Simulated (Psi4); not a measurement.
# CH2BrI (bromoiodomethane) at HSE06/def2-SVP (core potential)

What is the vertical singlet–triplet gap of CH2BrI (bromoiodomethane) at HSE06/def2-SVP (core potential)? 

The calculation is run with Psi4 1.11.

1 further run of the same task is left out (set aside as unsound or not needed).

## (1) Starting point

CH2BrI has 5 atoms, charge 0, and is taken as a singlet. As SMILES, `BrCI`. Geometry: relaxed at PBE0-D4/def2-TZVP.

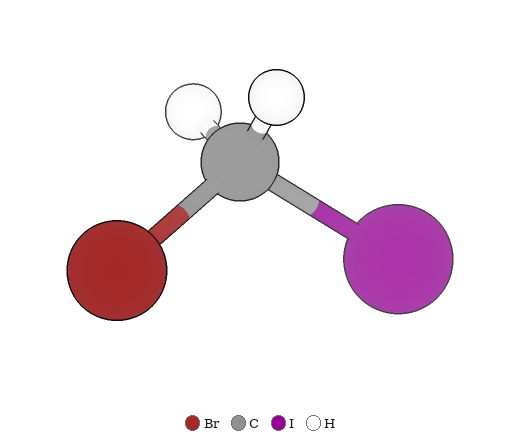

Viewed from a chosen angle; bromine red, carbon grey, iodine purple, hydrogen white.

## (2) Energy and forces at HSE06/def2-SVP (core potential)

Input file ch2bri.xyz:

```xyz
5
CH2BrI
Br    -1.807600    -0.091200     0.355300
C      0.027600     0.081600    -0.181200
I      1.424400    -0.779400     1.170600
H      0.257900     1.138200    -0.252900
H      0.147500    -0.422800    -1.133000
```

Input file run_ase.py:

```python
import numpy as np
from ase.calculators.psi4 import Psi4
from ase.io import read

a = read('ch2bri.xyz')
calc = Psi4(atoms=a, method='hse06', basis='def2-SVP', memory='1600MB', num_threads=1, charge=0, multiplicity=1, label='ch2bri')
calc.psi4.set_options({'puream': True, 'e_convergence': 1e-09, 'd_convergence': 1e-08, 'scf_type': 'pk', 'dft_radial_points': 99, 'dft_spherical_points': 590})
a.calc = calc

forces = a.get_forces()
print(f'energy: {a.get_potential_energy():.6f} eV')
print('forces / eV A^-1')
print(np.round(forces, 5))
```

On the command line:

```sh
$ python run_ase.py
```

ch2bri.dat:

```text
[...]
    !!!  WARNING: ECP capability is in beta. Please check occupations closely.  !!!
[...]
  Running in c1 symmetry.
[...]
  Nuclear repulsion =  262.313269039870079
[...]
  Multiplicity = 1
[...]
  Nalpha       = 34
  Nbeta        = 34
[...]
    Number of basis functions: 82
[...]
   @RKS iter   1: -2910.07186200338128   -3.96081e+00   1.67481e-02 ADIIS/DIIS
[...]
   @RKS iter  20: -2910.46227767362325    7.94898e-10   1.84983e-09 DIIS
[...]
    Orbital Energies [Eh]
    ---------------------
    Doubly Occupied:
       1A   -483.194329     2A    -62.619731     3A    -56.401851
       4A    -56.398037     5A    -56.397897     6A    -10.321383
       7A     -8.769470     8A     -6.892830     9A     -6.581923
      10A     -6.568272    11A     -6.567769    12A     -4.911175
      13A     -4.895143    14A     -4.894697    15A     -2.664840
      16A     -2.661050    17A     -2.660641    18A     -2.649634
      19A     -2.649631    20A     -1.937556    21A     -1.932522
      22A     -1.932126    23A     -1.918339    24A     -1.918339
      25A     -0.838535    26A     -0.731579    27A     -0.638566
      28A     -0.480893    29A     -0.426166    30A     -0.395393
      31A     -0.289811    32A     -0.289482    33A     -0.263053
      34A     -0.260982
[...]
  @RKS Final Energy: -2910.46227767362325
   => Energetics <=
    Nuclear Repulsion Energy =            262.3132690398700788
    One-Electron Energy =               -4675.3824224223626516
    Two-Electron Energy =                1593.8713905052520659
    DFT Exchange-Correlation Energy =     -91.2645147963820449
    Empirical Dispersion Energy =           0.0000000000000000
    VV10 Nonlocal Energy =                  0.0000000000000000
    Total Energy =                      -2910.4622776736232481
[...]
 Multipole Moments:
 ------------------------------------------------------------------------------------
     Multipole            Electronic (a.u.)      Nuclear  (a.u.)        Total (a.u.)
 ------------------------------------------------------------------------------------
 L = 1.  Multiply by 2.5417464519 to convert [e a0] to [Debye]
 Dipole X            :         74.0991280          -73.8919150            0.2072131
 Dipole Y            :        -20.2313834           20.4521528            0.2207695
 Dipole Z            :         26.5898544          -27.0074139           -0.4175595
 Magnitude           :                                                    0.5157832
[...]
  -Total Gradient:
     Atom            X                  Y                   Z
    ------   -----------------  -----------------  -----------------
       1        0.001854092175    -0.000257549217     0.000215888599
       2        0.005853466947     0.002046965880    -0.004268356978
       3       -0.004987180673     0.002510463312    -0.003830213785
       4       -0.001698602701    -0.006974620628     0.001235571548
       5       -0.001013893526     0.002672580855     0.006651120385
[...]
```

Standard output:

```text
energy: -79197.712547 eV
forces / eV A^-1
[[-0.09534  0.01324 -0.0111 ]
 [-0.301   -0.10526  0.21949]
 [ 0.25645 -0.12909  0.19696]
 [ 0.08735  0.35865 -0.06354]
 [ 0.05214 -0.13743 -0.34201]]
```

It took 24 s on 1 thread of AMD EPYC 9R45 (Zen 5), shared host; peak memory 0.89 GiB.

## (3) The triplet: the energy at UHSE06/def2-SVP (core potential)

Input file job.in:

```
memory 1600 MB

molecule molecule1 {
  0 3
  Br    -1.807600    -0.091200     0.355300
  C      0.027600     0.081600    -0.181200
  I      1.424400    -0.779400     1.170600
  H      0.257900     1.138200    -0.252900
  H      0.147500    -0.422800    -1.133000
  units angstrom
  symmetry c1
}

set globals {
  basis def2-SVP
  reference uks
  puream true
  e_convergence 1e-09
  d_convergence 1e-08
  scf_type pk
  dft_radial_points 99
  dft_spherical_points 590
  maxiter 200
}

energy("hse06")
print_variables()
```

On the command line:

```sh
$ psi4 -i job.in -o job.out -n 1
```

job.out:

```text
[...]
    !!!  WARNING: ECP capability is in beta. Please check occupations closely.  !!!
[...]
  Running in c1 symmetry.
[...]
  Nuclear repulsion =  262.313269039870079
[...]
  Multiplicity = 3
[...]
  Nalpha       = 35
  Nbeta        = 33
[...]
    Number of basis functions: 82
[...]
   @UKS iter   1: -2909.69791429963971   -3.58686e+00   1.70837e-02 ADIIS/DIIS
[...]
   @UKS iter  21: -2910.30537746744267    4.19277e-10   7.21669e-09 DIIS
[...]
   @S^2 Observed:                2.004245073E+00
[...]
    Orbital Energies [Eh]
    ---------------------
    Alpha Occupied:
       1A   -483.171511     2A    -62.596654     3A    -56.378463
       4A    -56.375266     5A    -56.375057     6A    -10.260377
       7A     -8.746421     8A     -6.934964     9A     -6.557612
      10A     -6.546007    11A     -6.545376    12A     -4.953880
      13A     -4.940912    14A     -4.932417    15A     -2.640773
      16A     -2.637492    17A     -2.637071    18A     -2.627661
      19A     -2.627654    20A     -1.980548    21A     -1.978027
      22A     -1.971009    23A     -1.960651    24A     -1.960277
      25A     -0.825820    26A     -0.752777    27A     -0.644385
      28A     -0.468611    29A     -0.419744    30A     -0.395727
      31A     -0.336753    32A     -0.300325    33A     -0.271858
      34A     -0.269446    35A     -0.116707
[...]
  @UKS Final Energy: -2910.30537746744267
   => Energetics <=
    Nuclear Repulsion Energy =            262.3132690398700788
    One-Electron Energy =               -4675.3956549652702961
    Two-Electron Energy =                1594.0624188155829870
    DFT Exchange-Correlation Energy =     -91.2854103576248690
    Empirical Dispersion Energy =           0.0000000000000000
    VV10 Nonlocal Energy =                  0.0000000000000000
    Total Energy =                      -2910.3053774674426677
[...]
 Multipole Moments:
 ------------------------------------------------------------------------------------
     Multipole            Electronic (a.u.)      Nuclear  (a.u.)        Total (a.u.)
 ------------------------------------------------------------------------------------
 L = 1.  Multiply by 2.5417464519 to convert [e a0] to [Debye]
 Dipole X            :         74.5815144          -73.8919150            0.6895994
 Dipole Y            :        -20.3959352           20.4521528            0.0562177
 Dipole Z            :         26.8212454          -27.0074139           -0.1861685
 Magnitude           :                                                    0.7164960
[...]
```

Run time: 26 s. Hardware: 1 thread of AMD EPYC 9R45 (Zen 5), shared host; peak memory 0.85 GiB.

## (4) Results

Level: HSE06/def2-SVP (core potential).

| quantity | value |
| --- | --- |
| singlet: total energy | -2910.46228 Eh |
| singlet: dipole moment | 1.31 D |
| singlet: HOMO energy | -7.10 eV |
| singlet: LUMO energy | -1.75 eV |
| singlet: HOMO–LUMO gap | 5.35 eV |
| singlet: largest force on an atom | 0.387 eV/Å |
| triplet: total energy | -2910.30538 Eh |
| triplet: dipole moment | 1.82 D |
| triplet: HOMO energy (highest over α and β) | -3.18 eV |
| triplet: ⟨S²⟩ | 2.004 |
| vertical energy of the triplet above the singlet | 4.269 eV |

In words: At this shape the triplet lies 4.27 eV (412 kJ/mol) above the singlet. The largest force (singlet) is 0.39 eV/Å: the shape isn't a stationary point for this species at this level.
